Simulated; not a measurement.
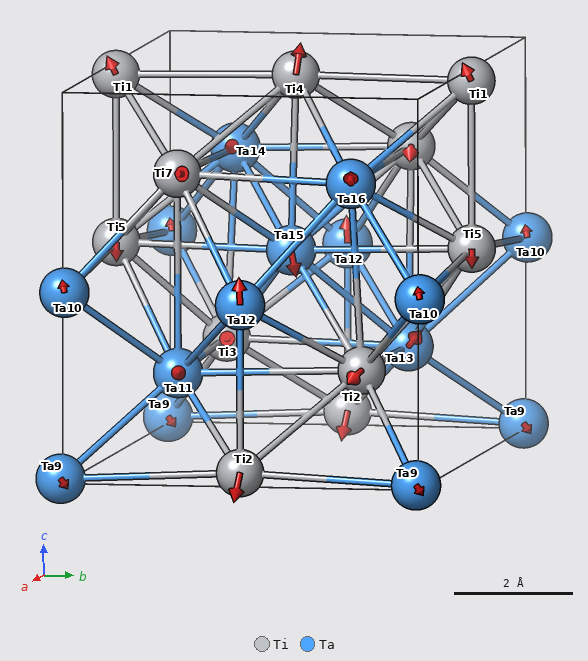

This is a relaxation of solid TaTi (a generated structure, set up in P1) (coarse preliminary run). The starting structure is drawn; red arrows show the displacements (the part carried along by the change of the cell is left out), 3 times their true length.

Style: ball-and-stick. Shown: the cell of the calculation, slightly off an axis.

Case: elements placed on the bcc lattice at random, relaxed further on a centred mesh.

Level of theory: DFT PBEsol, scalar-relativistic, plane waves, PAW.

The input:
```yaml
crystal:
  lattice:
    - [6.4625705008, 0.0092421302, 0.012651656]
    - [0.0092421302, 6.3278755611, 0.1023881036]
    - [0.012651656, 0.1023881036, 6.7702044608]
  atoms:
    - { symbol: Ti, position: [0.497391776, 0.9983816982, 0.9675899499] }
    - { symbol: Ti, position: [0.0018199931, 0.49915094, 0.0357193136] }
    - { symbol: Ti, position: [0.2762127787, 0.2421324844, 0.2632092583] }
    - { symbol: Ti, position: [0.4998972157, 0.5057459775, 0.975417313] }
    - { symbol: Ti, position: [0.5028958121, 0.0005987752, 0.539265365] }
    - { symbol: Ti, position: [0.720854813, 0.7565185314, 0.2581745043] }
    - { symbol: Ti, position: [0.7779401193, 0.2553891556, 0.7616955528] }
    - { symbol: Ti, position: [0.2213012095, 0.7454850006, 0.7524396898] }
    - { symbol: Ta, position: [0.0022101727, 0.9943232076, 0.012712236] }
    - { symbol: Ta, position: [0.9950546378, 0.0034056823, 0.4873821252] }
    - { symbol: Ta, position: [0.7284304334, 0.2423555, 0.2439932352] }
    - { symbol: Ta, position: [0.9994894249, 0.4987942218, 0.4643786869] }
    - { symbol: Ta, position: [0.2744611471, 0.7531982338, 0.249116827] }
    - { symbol: Ta, position: [0.2238898428, 0.2518467152, 0.7408066453] }
    - { symbol: Ta, position: [0.5016499021, 0.4921888899, 0.5265409424] }
    - { symbol: Ta, position: [0.7759907653, 0.7433779567, 0.7437602578] }
  symmetry: { detect: false }
basis:
  ecutwfc: 420
kpoints:
  mp_grid: { grid: [3, 3, 3] }
hamiltonian:
  xc: pbesol
scf:
  occupations: { method: gaussian, width: 0.1 }
  lower_state_search: "off"
output:
  forces: true
  stress: true
  eigenvalues: true
relax:
  adjacent_minimum: "off"
  f_tol: 0.04
  max_steps: 25
  cell: { stress_tol: 0.3 }
```

Run as
```bash
dft run input.yaml --threads 4 --pin off --max-ram 9216MiB --backend cpu --events-out ev --progress --plain --runs-dir out
```

Describe the change and its energy.

Answer. After 4 accepted moves (5 points after the start) the energy has fallen by 0.396 eV per cell of the calculation. Largest force component: 0.36 eV/Å at the start, 0.039 eV/Å at the end. Pressure: −0.67 GPa at the start and 0.03 GPa at the end. The SCF was repeated once at an unchanged geometry on a basis and grid sized afresh for the cell, which shifted the energy by 0.4 meV per cell of the calculation at most. The largest move relative to the cell is that of Ti4, 0.20 Å along [−1 0 2]. Largest moves by element: Ti 0.20 Å, Ta 0.17 Å. Cell: a 6.463 → 6.479 Å (+0.3 %), b 6.329 → 6.518 Å (+3.0 %), c 6.771 → 6.481 Å (−4.3 %), α 88.2° → 89.9°. Volume −1.1 %. Some distances before and after: Ti4–Ta15 3.730 → 3.237 Å, Ti2–Ta12 3.869 → 3.379 Å, Ti6–Ta13 2.886 → 3.196 Å, Ti8–Ta13 3.423 → 3.116 Å. The space group stays P1 (No. 1).

The PBEsol cell relaxation behind this (16 atoms in its input) took 1.7 min of wall time on 4 threads of Arm Neoverse V2, with a peak memory of 1.1 GiB. The host was shared, so the time is rough. The program was a development build.
